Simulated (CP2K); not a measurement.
**C2H9AlSi (SMILES [CH3][Al]([CH3])[SiH3]) in CP2K**

Wanted: energy and forces of C2H9AlSi.

The calculation is run with CP2K 2026.2.

3 further runs of the same task are left out: 1 that didn't finish, 2 set aside as unsound or not needed.

## Step 1: Starting point

C2H9AlSi has 13 atoms, charge 0, and is taken as a singlet. As SMILES, `[CH3][Al]([CH3])[SiH3]`. Geometry: a rough force-field guess.

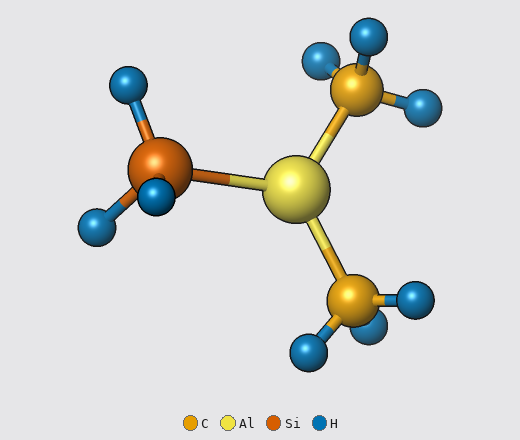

The structure, seen from a chosen angle (carbon amber, aluminium yellow, silicon orange, hydrogen blue).

## Step 2: The run

Input file molecule.pdb:

```
HETATM    1 C    MOL A   1      -0.438   1.883  -0.530  1.00  0.00           C
HETATM    2 Al   MOL A   1       0.059   0.104   0.041  1.00  0.00          AL
HETATM    3 C    MOL A   1       1.577  -0.118   1.259  1.00  0.00           C
HETATM    4 Si   MOL A   1      -1.045  -1.773  -0.728  1.00  0.00          SI
HETATM    5 H    MOL A   1      -1.358   1.843  -1.238  1.00  0.00           H
HETATM    6 H    MOL A   1      -0.759   2.550   0.346  1.00  0.00           H
HETATM    7 H    MOL A   1       0.383   2.416  -1.072  1.00  0.00           H
HETATM    8 H    MOL A   1       2.424  -0.724   0.773  1.00  0.00           H
HETATM    9 H    MOL A   1       1.274  -0.604   2.245  1.00  0.00           H
HETATM   10 H    MOL A   1       2.035   0.876   1.544  1.00  0.00           H
HETATM   11 H    MOL A   1      -1.057  -1.842  -2.171  1.00  0.00           H
HETATM   12 H    MOL A   1      -2.506  -1.675  -0.288  1.00  0.00           H
HETATM   13 H    MOL A   1      -0.568  -2.971  -0.167  1.00  0.00           H
END
```

Input file run.inp:

```
&GLOBAL
 PROJECT_NAME run
 RUN_TYPE ENERGY_FORCE
 PRINT_LEVEL MEDIUM
&END GLOBAL
&FORCE_EVAL
 METHOD QS
 &DFT
  &QS
   METHOD MNDO
   EPS_DEFAULT 1.0E-10
   &SE
    &COULOMB
     CUTOFF [angstrom] 50
     RC_RANGE [angstrom] 0
    &END COULOMB
    &EXCHANGE
     CUTOFF [angstrom] 50
     RC_RANGE [angstrom] 0
    &END EXCHANGE
   &END SE
  &END QS
  &POISSON
   PERIODIC NONE
   POISSON_SOLVER ANALYTIC
  &END POISSON
  &SCF
   GUESS ATOMIC
   EPS_SCF 1.0E-07
   MAX_SCF 80
   ADDED_MOS 4
   &DIAGONALIZATION
    ALGORITHM STANDARD
   &END DIAGONALIZATION
   &MIXING
    METHOD DIRECT_P_MIXING
    ALPHA 0.4
   &END MIXING
  &END SCF
  &PRINT
   &MOMENTS
    PERIODIC F
    REFERENCE COM
    MAX_MOMENT 1
   &END MOMENTS
   &MO ON
    ENERGIES T
    OCCUPATION_NUMBERS T
    NDIGITS 6
    &EACH
     QS_SCF 0
    &END EACH
    ADD_LAST NUMERIC
   &END MO
   &HIRSHFELD OFF
   &END HIRSHFELD
  &END PRINT
 &END DFT
 &SUBSYS
  &CELL
   ABC 16.9 17.5 16.4
   PERIODIC NONE
  &END CELL
  &TOPOLOGY
   COORD_FILE_NAME molecule.pdb
   COORD_FILE_FORMAT PDB
   CONN_FILE_FORMAT OFF
   &CENTER_COORDINATES
   &END CENTER_COORDINATES
  &END TOPOLOGY
 &END SUBSYS
 &PRINT
  &FORCES ON
  &END FORCES
 &END PRINT
&END FORCE_EVAL
```

Command:

```sh
$ OMP_NUM_THREADS=1 cp2k.psmp -i run.inp > run.out 2>&1
```

Output:

```text
Possible matches for unknown keyword

 GUESS

   subsection GCE in section %__ROOT__%FORCE_EVAL%DFT%SCF score:  107
   subsection GCE in section %__ROOT__%FORCE_EVAL%DFT%XAS%SCF score:  107
   keyword SCF_GUESS in section %__ROOT__%FORCE_EVAL%DFT%SCF score:  106
   enum EHT in section %__ROOT__%FORCE_EVAL%DFT%SCF for keyword SCF_GUESS score:  106
   subsection SMEAR in section %__ROOT__%FORCE_EVAL%DFT%SCF score:  106

 *******************************************************************************
 *   ___                                                                       *
 *  /   \                                                                      *
 * [ABORT]                                                                     *
 *  \___/              found an unknown keyword GUESS in section SCF           *
 *    |                                                                        *
 *  O/|                                                                        *
 * /| |                                                                        *
 * / \                                               input/input_parsing.F:253 *
 *******************************************************************************

 ===== Routine Calling Stack =====

            5 section_vals_parse
            4 section_vals_parse
            3 section_vals_parse
            2 section_vals_parse
            1 read_input
```

Wall time 1.2 s (1 thread of AMD EPYC 7R43 (Zen 3), shared host); peak memory 0.16 GiB.

## Step 3: Reading the log

The program refused the input.

The log says `\___/              found an unknown keyword GUESS in section SCF`. The fault: the input text is malformed or holds a word that the program doesn't know.
